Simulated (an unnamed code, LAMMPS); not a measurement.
# An extra electron or hole in a frame of amorphous polyacrylonitrile (as short chains C14N4H18) from 360 K (108 atoms), part 2 of 4

Does an extra electron or hole in a frame of amorphous polyacrylonitrile (as short chains C14N4H18) from 360 K (108 atoms) stay spread out, or do the atoms trap it?

unnamed code; Kohn-Sham DFT, PBE+D4, PAW (set soft_2), plane waves.

The cell: 42 C, 12 N and 54 H. The network of contacts between molecules at the start is that of the classical potential that made the cell. The Brillouin zone is sampled at Γ only, in a cell whose shortest periodic width is 10 Å.

So far. Step 2 (Single point at the start): The r.m.s. force at the start is 0.96 eV/Å. Step 3 (Relaxation): The relaxation converged after 16 steps, 4.96 eV below its start, with a largest force component of 0.037 eV/Å.

## (4) Single point at the relaxed geometry

The electronic structure is read at the final geometry, in a run of its own.

The input, input.yaml:

```yaml
crystal:
  lattice:
    - [10.34621, 0.0, 0.0]
    - [0.0, 10.34621, 0.0]
    - [0.0, 0.0, 10.34621]
  atoms:
    - { symbol: C, position: [0.66363, 0.23914, 0.15269] }
    - { symbol: C, position: [0.67741, 0.12174, 0.0651] }
    - { symbol: C, position: [0.62222, 0.99593, 0.12311] }
    - { symbol: C, position: [0.69142, 0.95854, 0.24012] }
    - { symbol: "N", position: [0.74721, 0.92718, 0.33255] }
    - { symbol: C, position: [0.6202, 0.88691, 0.02137] }
    [... 96 atom lines left out ...]
    - { symbol: H, position: [0.60807, 0.13512, 0.43384] }
    - { symbol: H, position: [0.70871, 0.24792, 0.51165] }
    - { symbol: H, position: [0.75407, 0.01072, 0.5429] }
    - { symbol: H, position: [0.52759, 0.01339, 0.73443] }
    - { symbol: H, position: [0.53626, 0.92661, 0.58569] }
    - { symbol: H, position: [0.64458, 0.88908, 0.71352] }
kpoints:
  mp_grid: { grid: [1, 1, 1] }
hamiltonian:
  xc: pbe
  dispersion: d4
scf:
  occupations: { method: fermi_dirac, width: 0.025 }
output:
  forces: true
  stress: true
  populations: intrinsic
  dos:
    method: { smearing: { sigma: 0.08 } }
    de: 0.1
    projected: { site_lists: { C: [C], H: [H], "N": ["N"] } }
  eigenvalues: true
  write_density: true
  write_potential: true
  volumetric_format: npy
```

On the command line:

```bash
dft run input.yaml --threads 4 --pin off --max-ram 8192MiB --backend cpu --events-out ev --progress --plain --runs-dir out
```

Numbers of over 12 decimals in the logs are rounded to 6 here.

The log of the run:

```text
[...]
Crystal: 108 atoms, lattice volume = 1107.500 Å³
Basis set: ecut = 420 eV, 21631 PW (Γ), exchange–correlation on 144×144×144 points (8 copies of the dense FFT grid, shifted against one another)
Bands: 249, of which v1, the nominal top of the filled ones, is band 141 counted from 1 (140 counted from 0)
Symmetry: 1 space group operations
[...]
k-points: 1
[...]
SCF iter   1: F=—  HF=-16010.760835 eV  |F-HF|=—  |Δ(HF+E_count)|=         —  Δρ=4.54e-3  dr2=3.36e-1  ethr=1.77e-3  ⟨swp⟩=6.0  Hψ=1155  notcnv=0  defer=26
[...]
SCF iter  10: F=-16010.755940 eV  HF=-16010.755940 eV  |F-HF|=3.60e-8  |Δ(HF+E_count)|=   1.16e-8  Δρ=2.12e-6  dr2=6.05e-8  ethr=3.55e-11  ⟨swp⟩=17.0  Hψ=2082  notcnv=0
SCF 1 converged in 10 iterations: F = -16010.755940 eV  dr2 = 6.05e-8
[...]
WARN: The input density's exchange-correlation potential varies sharply where the density is thin. Do not read a vacuum level from v_tot or v_xc, or from such a field of the output density. On a cell that repeats whose density bears no net charge and no dipole along the vacuum's axis use v_es (v_loc + v_h of the components); [...]
SCF converged after 10 iterations
Free energy (F): -16010.755940 eV
[...]
Internal energy: -16010.755940 eV  (E = F + TS)
E sigma→0 (E₀):  -16010.755940 eV
Fermi energy:    1.258051 eV
[...]
--- Forces (eV/Å), atoms counted from 1 ---
  atom   1  C      0.00431164    -0.00959741    -0.00544717
  atom   2  C      0.00538070     0.01183772    -0.00265469
  atom   3  C     -0.00405968    -0.00838148     0.01577475
  atom   4  C     -0.00222349     0.01081085    -0.01564668
  atom   5  N      0.00267579    -0.00578458     0.00942107
  atom   6  C      0.00520473    -0.00856003    -0.00035423
  atom   7  C     -0.00587741    -0.00153821     0.00450491
  atom   8  C     -0.00011387     0.00385636     0.00507501
  atom   9  N      0.00009940    -0.00171677    -0.00349266
  atom  10  C      0.02210460     0.00105150    -0.00297568
  atom  11  C     -0.01887253    -0.00675074     0.00050300
  atom  12  C      0.02280622    -0.02246777    -0.01423372
  atom  13  N     -0.02507299     0.02877894     0.01440987
  atom  14  C      0.00251924     0.00575836    -0.00205217
[...]
atom 107  H     -0.00254279    -0.00110261    -0.00079069
  atom 108  H     -0.00068894     0.00041787    -0.00114255
  max |Σ_I F_I| component: 1.34e-4 eV/Å
--- Stress (GPa, compression-positive) ---
        0.036445       0.035582      -0.055980
        0.035582      -0.031943       0.011687
       -0.055980       0.011687       0.025322
  P = ⅓ Tr σ = 0.0099 GPa (0.099 kbar)
--- Band table (eV) ---
[...]
--- intrinsic populations: 108 sites ---
  site symbol       q [e]
     0      C      4.5166
     1      C      4.2974
     2      C      4.1862
[...]
107      H      0.8037
  spilling = 0.000000 (of n_electrons = 282.000000)
```

The job ended after 9.6 s (4 threads of AMD EPYC 7R43, shared host; peak memory 1.2 GiB).

The program notes that the exchange-correlation potential is rough where the density is thin.

Numbers from this run:

* free energy: -16010.7559 eV
* free energy per atom: -148.2477 eV/atom
* SCF cycles: 10
* pressure: 0.009942 GPa
* r.m.s. force component: 0.00634 eV/Å
* longest force: 0.0408 eV/Å
* Fermi energy: 1.258 eV
* gap (highest filled to lowest empty level): 6.245 eV

Intrinsic-atomic-orbital charges by element and coordination:

```
element  coordination  atoms  mean charge (e)  spread   least    most
      C           all     42           -0.166   0.228  -0.523   0.173
      C             2     12            0.156  0.0112   0.131   0.173
      C             4     30           -0.294   0.122  -0.523  -0.170
      H           all     54            0.189  0.0171   0.155   0.227
      N           all     12           -0.270  0.0176  -0.290  -0.230
```

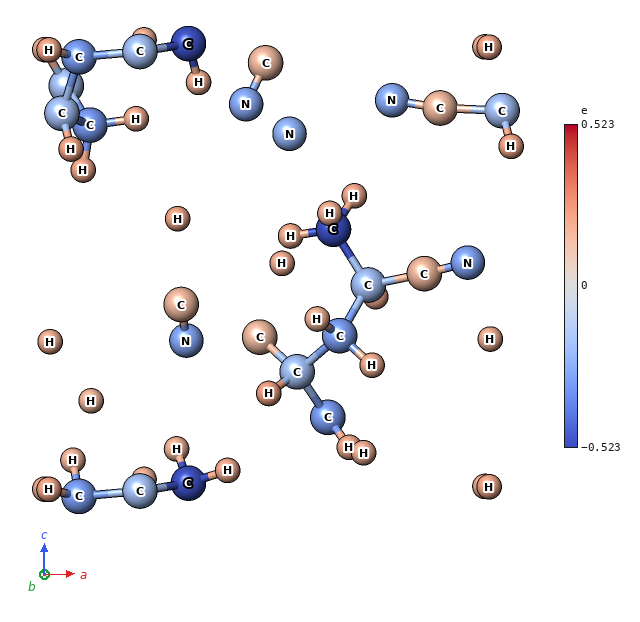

Atoms coloured by intrinsic-atomic-orbital charge. Drawn is a slice 4 Å thick, seen along the normal of the ac plane. Bonds to atoms that aren't drawn are left out.

Density of states as counts of states in windows of 1 eV (from the Fermi level), total and the larger projections:

```
from (eV)  to (eV)  total   C p   N p  H s
      -10       -9    7.0   4.9   0.1  1.1
       -9       -8   16.9  11.9   0.2  2.9
       -8       -7   15.3  11.4   0.4  2.5
       -7       -6   25.9  18.0   1.3  5.0
       -6       -5   34.3  19.2   4.8  7.5
       -5       -4   56.3  23.7  19.2  7.8
       -4       -3   42.2  20.1  15.7  5.1
       -3        2    0.0   0.0   0.0  0.0
        2        3    0.1   0.0   0.0  0.0
        3        4   40.1  17.2  13.6  3.7
        4        5   20.9   7.0   4.1  3.9
```

The curve was stored every 0.10 eV, coarse against its broadening of 0.08 eV, so these counts are rough.

Between -19 and -10 eV lie 84 more states.

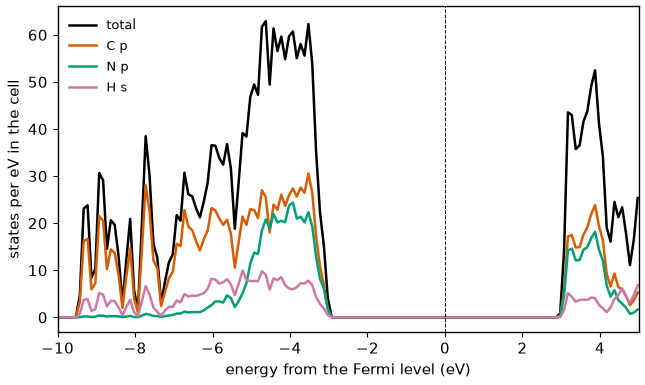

Total and projected density of states, with the broadening of the input.

The levels nearest the highest filled one (over half full), pooled over k-points and spins:

```
level less the highest filled one (eV)  occupation
                                -0.318           2
                                -0.282           2
                                -0.261           2
                                -0.182           2
                                -0.120           2
                                     0           2
                                  6.24           0
                                  6.30           0
                                  6.34           0
                                  6.36           0
                                  6.38           0
                                  6.49           0
```

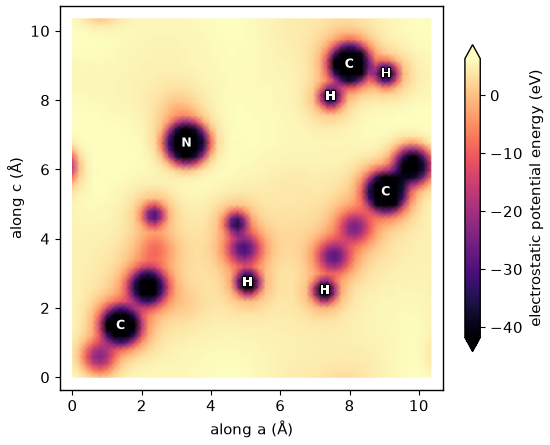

Electrostatic potential energy in the ac plane at fractional y = 0.122, with atoms of C and H and N within 0.2 Å of it. With pseudopotentials it is smooth inside the atoms' cores, unlike the true potential. The map starts off the cell's origin, so that atoms lie inside it.

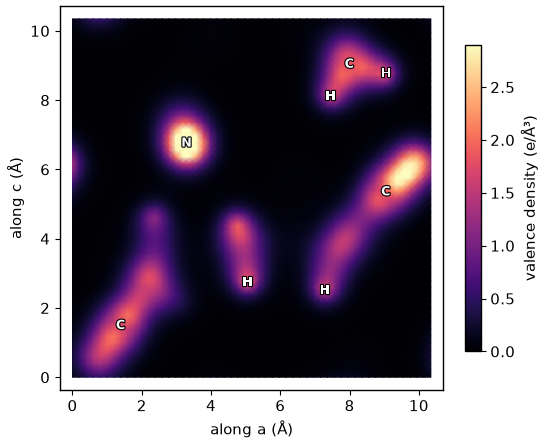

Valence density in the ac plane at fractional y = 0.122, with atoms of C and H and N within 0.2 Å of it. It is the smooth field of the valence electrons, not physical close to the nuclei. The map starts off the cell's origin, so that atoms lie inside it.

Filled and empty levels are parted by 6.24 eV (at Γ alone); a semilocal functional tends to put such gaps too low. In a disordered cell it changes from sample to sample, and tail or defect levels can set it. Mean intrinsic-atomic-orbital charges: C -0.17, H +0.19, N -0.27 e. The largest share in the top eV of filled states is C p (47 % of the projected weight), and in the lowest eV of empty states C p (47 % of the projected weight).

## (5) An extra electron, atoms held

The electron count changes by one with the atoms held: a vertical process, on a uniform background, with spin and a narrow Fermi–Dirac smearing. Its energy against the neutral cell hangs on the program's zero of potential.

The input, input.yaml:

```yaml
crystal:
  lattice:
    - [10.34621, 0.0, 0.0]
    - [0.0, 10.34621, 0.0]
    - [0.0, 0.0, 10.34621]
  atoms:
    [... the 108 atom lines of step 4 ...]
total_charge: -1
kpoints:
  mp_grid: { grid: [1, 1, 1] }
hamiltonian:
  xc: pbe
  dispersion: d4
scf:
  occupations: { method: fermi_dirac, width: 0.01 }
  lower_state_search: "off"
output:
  forces: true
  stress: true
  populations: true
  dos:
    method: { smearing: { sigma: 0.1 } }
    de: 0.1
    projected: { site_lists: { C: [C], H: [H], "N": ["N"] } }
  eigenvalues: true
  write_density: true
  write_potential: true
  volumetric_format: npy
magnetization:
  spin_polarized: true
  initial_magnetization: 1
```

The log of the run:

```text
[...]
Crystal: 108 atoms, lattice volume = 1107.500 Å³
Basis set: ecut = 420 eV, 21631 PW (Γ), exchange–correlation on 144×144×144 points (8 copies of the dense FFT grid, shifted against one another)
Bands: 250, of which v1, the nominal top of the filled ones, is band 142 counted from 1 (141 counted from 0)
Symmetry: 1 space group operations
[...]
k-points: 1
[...]
Starting moments: Σ|m| = 1 μB on 108 of 108 sites
[...]
SCF iter   1: F=—  HF=-16062.548648 eV  |F-HF|=—  |Δ(HF+E_count)|=         —  Δρ=5.88e-2 (↑5.83e-2 ↓5.88e-2)  dr2=1.62e2  dr2_m=7.05e-2  M=1.000 μB ∫|m|=1.019 μB  β_m=1.00  ethr=3.10e-3  ⟨swp⟩=6.0  Hψ=2308  notcnv=0  defer=14
[...]
spin=Collinear: Resta preconditioning applied to the charge; magnetization (m = ρ↑ − ρ↓) channel mixes plain (no charge-response kernel on spin).
SCF iter   2: F=—  HF=-16027.507499 eV  |F-HF|=—  |Δ(HF+E_count)|=         —  Δρ=3.77e-2 (↑3.77e-2 ↓3.77e-2)  dr2=6.09e1  dr2_m=2.95e-2  M=0.804 μB ∫|m|=0.863 μB  β_m=0.30  ethr=3.10e-3  ⟨swp⟩=2.0  Hψ=867  notcnv=0  defer=193
[...]
spin=Collinear: Kerker preconditioning applied to the charge; magnetization (m = ρ↑ − ρ↓) channel mixes plain (no charge-response kernel on spin).
SCF iter   3: F=—  HF=-16018.075704 eV  |F-HF|=—  |Δ(HF+E_count)|=    9.43e0  Δρ=2.74e-2 (↑2.74e-2 ↓2.72e-2)  dr2=3.39e1  dr2_m=2.31e-2  M=0.748 μB ∫|m|=0.829 μB  β_m=0.30  ethr=3.10e-3  ⟨swp⟩=3.0  Hψ=712  notcnv=0  defer=190
SCF iter   4: F=—  HF=-16006.007333 eV  |F-HF|=—  |Δ(HF+E_count)|=    1.21e1  Δρ=6.98e-3 (↑6.81e-3 ↓6.98e-3)  dr2=2.40e0  dr2_m=1.25e-2  M=0.829 μB ∫|m|=0.886 μB  β_m=0.30  ethr=3.10e-3  ⟨swp⟩=4.0  Hψ=648  notcnv=0  defer=190
[...]
SCF iter   9: F=—  HF=-16006.413788 eV  |F-HF|=—  |Δ(HF+E_count)|=   2.44e-2  Δρ=6.76e-4 (↑6.76e-4 ↓6.40e-4)  dr2=3.07e-2  dr2_m=8.93e-4  M=0.976 μB ∫|m|=1.014 μB  β_m=0.30  ethr=2.26e-5  ⟨swp⟩=4.5  Hψ=581  notcnv=0  defer=190
[...]
spin-set hold released at iteration 9 (site moments contracting): the magnetisation degrees of freedom join the quasi-Newton model from the next iteration; the mixer history was flushed
SCF iter  10: F=—  HF=-16006.419635 eV  |F-HF|=—  |Δ(HF+E_count)|=   5.85e-3  Δρ=5.62e-4 (↑5.62e-4 ↓4.87e-4)  dr2=2.39e-2  dr2_m=7.11e-4  M=0.979 μB ∫|m|=1.019 μB  β_m=0.51  ethr=1.09e-5  ⟨swp⟩=2.5  Hψ=469  notcnv=0  defer=190
[...]
SCF iter  12: F=—  HF=-16006.435611 eV  |F-HF|=—  |Δ(HF+E_count)|=   1.30e-3  Δρ=5.37e-4 (↑5.37e-4 ↓1.77e-4)  dr2=1.16e-2  dr2_m=6.07e-4  M=0.981 μB ∫|m|=1.032 μB  β_m=0.47  ethr=8.43e-6  ⟨swp⟩=6.0  Hψ=618  notcnv=0  defer=190
[...]
SCF iter  22: F=-16006.436926 eV  HF=-16006.436926 eV  |F-HF|=9.18e-9  |Δ(HF+E_count)|=  5.38e-10  Δρ=6.35e-7 (↑6.35e-7 ↓2.15e-7)  dr2=1.50e-8  dr2_m=9.51e-10  M=0.975 μB ∫|m|=1.024 μB  β_m=0.67  ethr=2.47e-11  ⟨swp⟩=7.0  Hψ=2157  notcnv=0
SCF iter  23: F=-16006.436926 eV  HF=-16006.436926 eV  |F-HF|=2.37e-9  |Δ(HF+E_count)|=   1.16e-9  Δρ=3.32e-7 (↑3.32e-7 ↓1.29e-7)  dr2=4.16e-9  dr2_m=2.34e-10  M=0.975 μB ∫|m|=1.024 μB  ethr=5.32e-12  ⟨swp⟩=6.0  Hψ=1993  notcnv=0
SCF 1 converged in 23 iterations: F = -16006.436926 eV  dr2 = 4.16e-9
[...]
SCF converged after 23 iterations
Magnetization: 0.9750 μB (141.9875 up, 141.0125 down)
Absolute magnetization: 1.0250 μB (∫|ρ↑−ρ↓|, with the PAW one-centre terms)
[...]
Per-site moments (μB) at R_I (Å): [(0.00145494, 0.452579), (0.000369469, 0.452421), (-0.000840411, 0.455805), (0.011688, 0.479807), (0.012564, 0.479807), [...]
Free energy (F): -16006.436926 eV
[...]
Internal energy: -16006.427385 eV  (E = F + TS)
E sigma→0 (E₀):  -16006.432156 eV
Entropy (-TS):   -0.009541 eV (-0.088 meV/atom)
Fermi energy:    4.446811 eV
[...]
Σ components = -16006.436926   (vs F -16006.436926, Δ=0.00e0)
--- Forces (eV/Å), atoms counted from 1 ---
  atom   1  C      0.01692022    -0.02293533    -0.03694555
  atom   2  C     -0.01959184    -0.03825891    -0.01535625
  atom   3  C      0.08470127    -0.05739844     0.21002533
  atom   4  C     -0.38731828     0.37856035    -0.61492713
[...]
atom 108  H      0.00911754    -0.00975542    -0.00131045
  max |Σ_I F_I| component: 2.51e-5 eV/Å
--- Stress (GPa, compression-positive) ---
        0.096764      -0.039031       0.061023
       -0.039031      -0.015959      -0.028471
        0.061023      -0.028471       0.251208
  P = ⅓ Tr σ = 0.1107 GPa (1.107 kbar)
--- Band table (eV) ---
[...]
--- Löwdin populations: 108 sites ---
  site symbol       q [e]    m [muB]
     0      C      4.4626     0.0068
     1      C      4.2471     0.0024
     2      C      4.1401    -0.0002
[...]
107      H      0.7932     0.0009
  spilling = 0.012499 (of n_electrons = 283.000000)
```

The job ended after 25 s (4 threads; peak memory 1.8 GiB).

An extra electron, atoms held: the energy stands 4.32 eV above that of the reference, with a moment of 0.98 μB.

The levels nearest the highest filled one (over half full), pooled over k-points and spins:

```
level less the highest filled one (eV)  occupation
                                 -6.37           1
                                 -6.33           1
                                 -6.32           1
                                     0       0.849
                                 0.037       0.122
                                 0.059       0.015
                                0.0615       0.012
                                0.0839       0.001
```

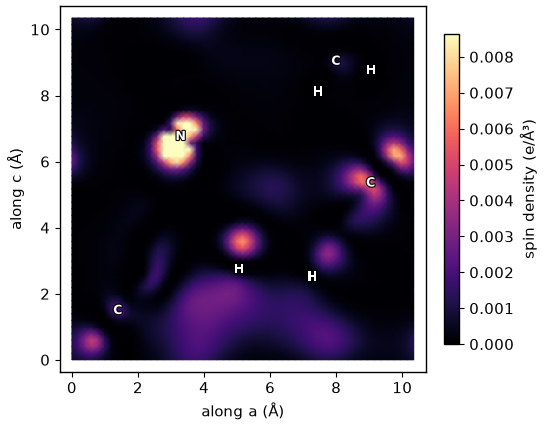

Spin density in the ac plane at fractional y = 0.122, with atoms of C and H and N within 0.2 Å of it. The map starts off the cell's origin, so that atoms lie inside it.

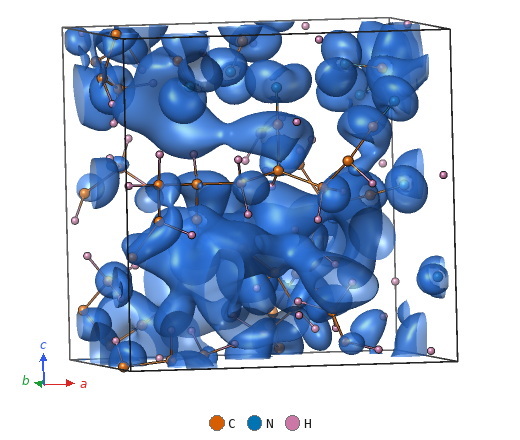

Surface of spin density = 0.0014 e/Å³, which holds about 70 % of the integral of its size. Bonds to atoms that aren't drawn are left out.

(Continued in part 3 of 4.)

[Logs are printed without paths, hosts, clocks, repeated set-up lines and the standing remarks that a program may print on its own settings, such as how far it seeks lower states.]

[Hosts, paths, dates, database ids (printed as entryN), source tags and the programs' standing remarks are cut or masked in the printed files.]
